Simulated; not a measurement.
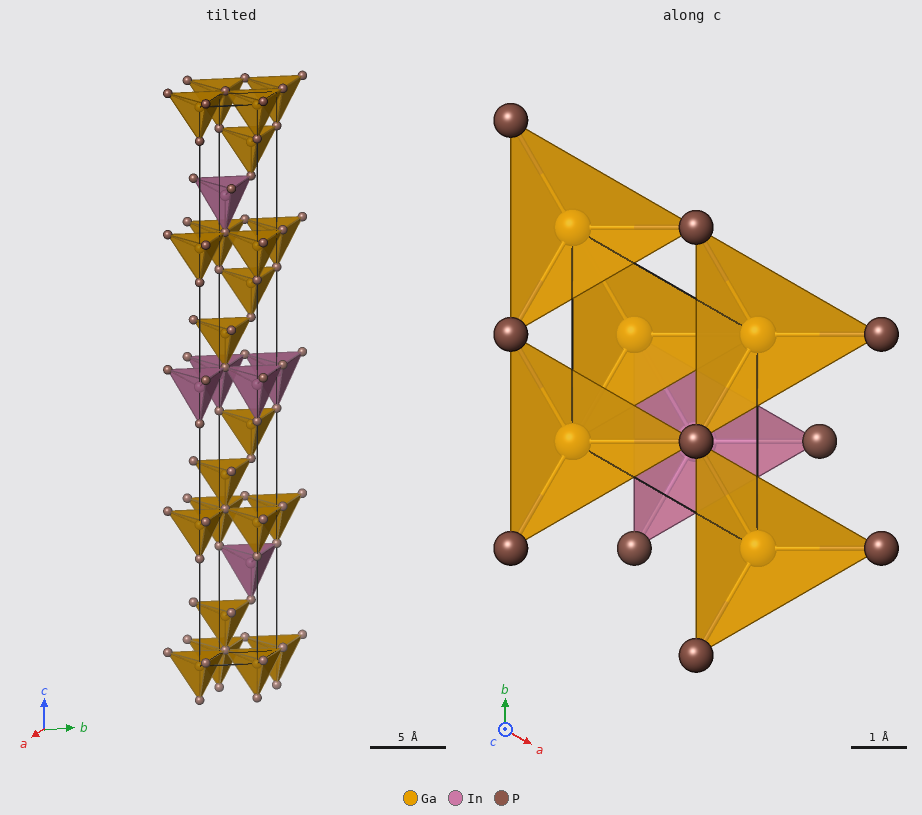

The crystal in a polyhedral representation, seen slightly off an axis and along the c axis. Thin lines show the conventional unit cell, with boundary atoms drawn in all their periodic places. A few atoms beyond the faces are included.

InGa3P4, space group R3m (No. 160), a = 3.93 Å, b = 3.93 Å, c = 38.69 Å, α = 90.00°, β = 90.00°, γ = 120.00°.

The calculation used an electronic-structure code, difference of finished runs, DFT, HSE06, plane waves, PAW, with a plane-wave cutoff of 420 eV.

**Is it conducting or gapped at this level?**

A semiconductor at this level, with a gap of 1.92 eV.

The model was built from a structure type filled with these elements by a generator (whether the compound takes this form wasn't checked). Earlier steps of the study, as a rule a relaxation of our own, may have changed the cell and positions, so they can lie some per cent off the listed ones. An electronic-structure calculation with the program was run on it.
